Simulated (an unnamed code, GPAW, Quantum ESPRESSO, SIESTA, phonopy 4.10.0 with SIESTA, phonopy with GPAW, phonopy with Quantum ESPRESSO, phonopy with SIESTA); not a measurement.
# LiY (Pm-3m): bases and programs for finite displacements, part 3 of 3

Wanted: supercells of LiY (Pm-3m) of one size, with several sources of forces.

Quantum ESPRESSO 7.5; DFT LDA, scalar-relativistic, plane waves, JTH PAW pseudopotentials (first level; the others are named where they enter).

So far, highest frequency (cm⁻¹): step 5 (force constants by phonopy, Quantum ESPRESSO LDA (own cell)) 348; step 8 (from forces to phonons, GPAW LDA (own cell)) 348; step 11 (from forces to phonons, SIESTA LDA DZP) 351.

The structure was built from a prototype and need not be the compound's stable phase.

### 14. Force constants by phonopy, SIESTA LDA TZP (continued)

Level of this step: DFT LDA, numerical atomic orbitals (TZP), PseudoDojo norm-conserving pseudopotentials converted to PSML (phonopy 4.10.0 with SIESTA).

No LO-TO term; unit eigenvectors of the mass-weighted matrix. Modes at Γ, with each element's share of the kinetic energy:

| mode | frequency (cm⁻¹) | symmetry | Y % | Li % |
| --- | --- | --- | --- | --- |
| 1 | 0.0 | T1u | 93 | 7 |
| 2 | 0.0 | T1u | 93 | 7 |
| 3 | 0.0 | T1u | 93 | 7 |
| 4 | 337.9 | T1u | 7 | 93 |
| 5 | 337.9 | T1u | 7 | 93 |
| 6 | 337.9 | T1u | 7 | 93 |

Frequencies (cm⁻¹) at each irreducible wavevector; negative means imaginary. Frequencies by wavevector:

| q (fractions) | star | mode 1 | mode 2 | mode 3 | mode 4 | mode 5 | mode 6 |
| --- | --- | --- | --- | --- | --- | --- | --- |
| 0 0 0 | 1 | 0 | 0 | 0 | 337.9 | 337.9 | 337.9 |
| -0.5 0 0 | 3 | 85.67 | 85.67 | 87.92 | 282.6 | 327.5 | 327.5 |
| -0.5 -0.5 0 | 3 | 63.62 | 67.79 | 67.79 | 276.6 | 276.6 | 349.2 |
| -0.5 -0.5 -0.5 | 1 | 135.5 | 135.5 | 135.5 | 268.7 | 268.7 | 268.7 |

The highest mode goes from 348.4 cm⁻¹ in the first level to 349.2 cm⁻¹ in the same cell.

### 15. The two compared: Quantum ESPRESSO LDA JTH PAW 50 (own cell) and SIESTA LDA TZP

Modes are paired by rank here, not by symmetry.

The SIESTA run has an energy shift of 0.005 Ry.

Worked out from the results:

```
root-mean-square difference             : 2.17 cm⁻¹
largest difference                      : 4.12 cm⁻¹
root-mean-square difference on the path : 2 cm⁻¹
largest difference on the path          : 4.5 cm⁻¹
```

The 12 of 21 modes that differ most. Frequencies side by side:

| q (reciprocal lattice) | mode | Quantum ESPRESSO LDA JTH PAW 50 (own cell) (cm⁻¹) | SIESTA LDA TZP (cm⁻¹) |
| --- | --- | --- | --- |
| 0 0 0 | 4 | 335.9 | 337.9 |
| 0 0 0 | 5 | 335.9 | 337.9 |
| 0 0 0 | 6 | 335.9 | 337.9 |
| -0.5 0 0 | 3 | 90.8 | 87.92 |
| -0.5 0 0 | 5 | 325.7 | 327.5 |
| -0.5 0 0 | 6 | 325.7 | 327.5 |
| -0.5 -0.5 0 | 1 | 65.8 | 63.62 |
| -0.5 -0.5 0 | 2 | 71.91 | 67.79 |
| -0.5 -0.5 0 | 3 | 71.91 | 67.79 |
| -0.5 -0.5 0 | 4 | 273.2 | 276.6 |
| -0.5 -0.5 0 | 5 | 273.2 | 276.6 |
| -0.5 -0.5 -0.5 | 4 | 267.2 | 268.7 |

Lines: Quantum ESPRESSO LDA JTH PAW 50 (own cell). Phonon branches along the path, in cm⁻¹:

| point | branch 1 | branch 2 | branch 3 | branch 4 | branch 5 | branch 6 |
| --- | --- | --- | --- | --- | --- | --- |
| Γ | 0 | 0 | 0 | 336 | 336 | 336 |
| X | 85 | 85 | 91 | 281 | 326 | 326 |
| M | 66 | 72 | 72 | 273 | 273 | 348 |
| Γ | 0 | 0 | 0 | 336 | 336 | 336 |
| R | 136 | 136 | 136 | 267 | 267 | 267 |
| X | 85 | 85 | 91 | 281 | 326 | 326 |
| R | 136 | 136 | 136 | 267 | 267 | 267 |
| M | 66 | 72 | 72 | 273 | 273 | 348 |

The same for SIESTA LDA TZP:

| point | branch 1 | branch 2 | branch 3 | branch 4 | branch 5 | branch 6 |
| --- | --- | --- | --- | --- | --- | --- |
| Γ | 0 | 0 | 0 | 338 | 338 | 338 |
| X | 86 | 86 | 88 | 283 | 328 | 328 |
| M | 64 | 68 | 68 | 276 | 276 | 349 |
| Γ | 0 | 0 | 0 | 338 | 338 | 338 |
| R | 136 | 136 | 136 | 269 | 269 | 269 |
| X | 86 | 86 | 88 | 283 | 328 | 328 |
| R | 136 | 136 | 136 | 269 | 269 | 269 |
| M | 64 | 68 | 68 | 276 | 276 | 349 |

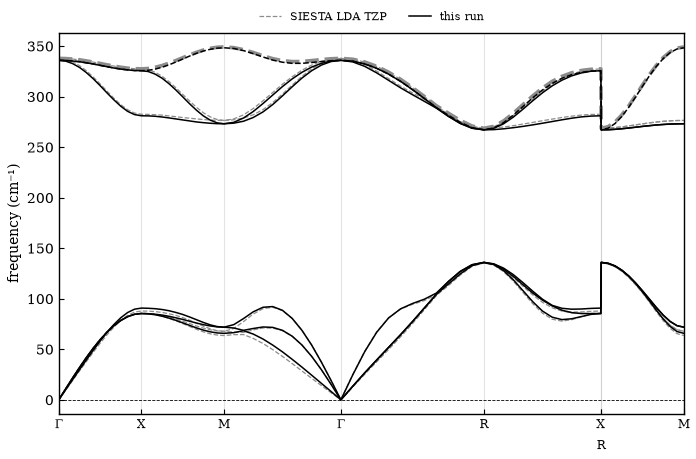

Phonon branches along the path; dashed: SIESTA LDA TZP.

Differences on the mesh leave out the acoustic modes at Γ and count each listed wavevector once.

The largest difference on the solved modes is 4.1 cm⁻¹, 1.2 % of the first level's highest frequency, between 72 and 68 cm⁻¹ as paired by rank.

### 16. The ladder

Results are set side by side.

No LO-TO term in any row. Ladder, by row:

| level | volume (Å³/atom) | highest (cm⁻¹) | mean of the real modes (cm⁻¹) | deepest imaginary point, path included (cm⁻¹; 0: none) | zero-point energy (eV/cell) | supercell |
| --- | --- | --- | --- | --- | --- | --- |
| Quantum ESPRESSO LDA JTH PAW 50 (own cell) | 23.85 | 348.4 | 193.1 | 0 | 0.0718 | 2x2x2 |
| GPAW LDA 650 (own cell) | 23.93 | 348.3 | 193.2 | 0 | 0.07187 | 2x2x2 |
| SIESTA LDA DZP | 23.85 | 351.3 | 195.5 | 0 | 0.0727 | 2x2x2 |
| SIESTA LDA TZP | 23.85 | 349.2 | 193.3 | 0 | 0.07188 | 2x2x2 |

The highest mode spans 348.3 to 351.3 cm⁻¹ over the rows.

### 17. Outcome

```
space group after relaxation                                                     : Pm-3m
highest optical zone-centre mode (no LO-TO term) (first level)                   : 335.9 cm⁻¹
lowest mode on the q mesh (acoustic ones at the zone centre apart) (first level) : 65.8 cm⁻¹
zero-point energy per atom (first level)                                         : 35.9 meV
heat capacity at 300 K (first level)                                             : 22.8 J/(mol atoms K)
highest frequency, Quantum ESPRESSO LDA JTH PAW 50 (own cell)                    : 348.4 cm⁻¹
highest frequency, GPAW LDA 650 (own cell)                                       : 348.3 cm⁻¹
highest frequency, SIESTA LDA DZP                                                : 351.3 cm⁻¹
highest frequency, SIESTA LDA TZP                                                : 349.2 cm⁻¹
```

**Reading.** In the first level's cell, SIESTA LDA TZP misses Quantum ESPRESSO LDA JTH PAW 50 by 0.62 %, and SIESTA LDA DZP, the farthest, misses it by 1.4 % of its highest frequency (root mean square). Each in its own relaxed cell, GPAW LDA 650 misses Quantum ESPRESSO LDA JTH PAW 50 by 0.12 % of its highest frequency (root mean square). With Quantum ESPRESSO LDA, LiY is stable on the wavevectors solved, and its spectrum reaches 348 cm⁻¹. Of the further levels GPAW LDA 650 (own cell) and SIESTA LDA TZP stand closest, 0.56 % apart by the same measure. Where modes are paired by rank, a crossing of modes can hide larger changes than these shares show. These are harmonic frequencies at zero temperature: anharmonic shifts and linewidths and thermal expansion are left out. In a metal the frequencies hang on the k mesh and the smearing, most of all near Kohn anomalies. The unnamed code's run uses PAW files made for PBE under another functional. The q mesh stands for a supercell only 7.3 Å across, so branches between the solved wavevectors are rough. The structure is a hypothetical one, built on a prototype. The electrons are smeared by 0.1 eV in the forces, which acts like an electron temperature; in a metal or semimetal, modes can move by several per cent with it and with the k mesh.

Wall times in the study that this comes from, which may hold more runs than are used here (LDA, LiY), on shared hosts:

| program | run | atoms | k-mesh | cutoff | basis | supercell | hardware | wall time |
| --- | --- | --- | --- | --- | --- | --- | --- | --- |
| unnamed code | SCF | 2 | 6×6×6 | 420 eV | – | – | 4 threads of Arm Neoverse V2 | 0.29 s |

[Host names and launcher messages were left out of these logs when they were recorded.]

[Logs are printed without paths, hosts, clocks, repeated set-up lines and the standing remarks that a program may print on its own settings, such as how far it seeks lower states.]

[Hosts, paths, dates, database ids (printed as entryN), source tags and the programs' standing remarks are cut or masked in the printed files.]
